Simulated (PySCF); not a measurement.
**SiNH₂ClF: GW calculation**

- system: SiNH₂ClF, multiplicity 2
- method: G0W0 (r2SCAN)/cc-pVDZ, UKS (PySCF 2.14.0)

The geometry comes from this level: PBE0-D4/def2-TZVP.

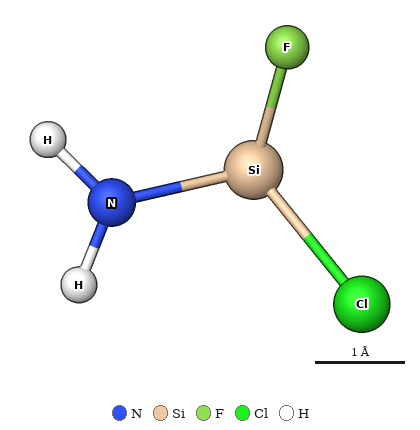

Figure 1. The input geometry (ball-and-stick view, seen on its broad side).

## Key numbers

```csv
quantity,value
outcome,converged
total energy,−905.458969 hartree
basis functions,74
⟨S²⟩,0.753
dipole moment,3.02 D
hardware,"1 thread of Arm Neoverse V1, 24 GiB of memory available, shared host"
wall time,86 s
peak memory,0.48 GiB
```

## The input (input.py)
```python
from pyscf import gto, dft
from pyscf.gw.ugw_ac import UGWAC

mol = gto.M(
    atom='''
N     -0.453500     0.751300     0.053100
Si     0.437600    -0.601100    -0.475800
F      1.950700    -0.348100    -0.031300
Cl    -0.315600    -2.258400     0.480800
H     -1.460600     0.711500     0.073400
H     -0.116400     1.680800    -0.146500
''',
    max_memory=1860,
    charge=0,
    basis='cc-pvdz',
    verbose=3,
    spin=1,
)

mf = dft.UKS(mol)
mf.xc = 'r2scan'
mf.conv_tol = 1e-10
mf.grids.level = 6
mf.kernel()
if not mf.converged:
    mf = mf.newton().run(mf.mo_coeff, mf.mo_occ)

e_final = mf.e_tot
print('E(%s) = %.9f' % ('R2SCAN', e_final))

nocc = mol.nelec[0]
orbs = list(range(max(0, nocc - 2), min(mol.nao, nocc + 2)))
mygw = UGWAC(mf)
mygw.orbs = orbs
mygw.kernel()
for s in range(2):
    print('spin', s)
    for p in orbs:
        print('%4d %12.4f %12.4f' % (p + 1, mf.mo_energy[s][p] * 27.211386, mygw.mo_energy[s][p] * 27.211386))
```

Launch command:
```bash
OMP_NUM_THREADS=1 python input.py
```

## What the program printed
```
WARN: HOMO -0.179077753574108 >= LUMO -0.179077753574109

converged SCF energy = -905.458969112496  <S^2> = 0.75295943  2S+1 = 2.0029572
E(R2SCAN) = -905.458969112

WARN: GW QP energies may not be sorted from min to max

spin 0
  24      -7.5915     -10.5833
  25      -5.2074      -7.6702
  26       0.5751       3.7888
  27       0.9590       3.9694
spin 1
  24      -7.2024      -9.7183
  25      -2.7292       0.0386
  26       1.2860       4.5478
  27       1.4830       4.0292
```
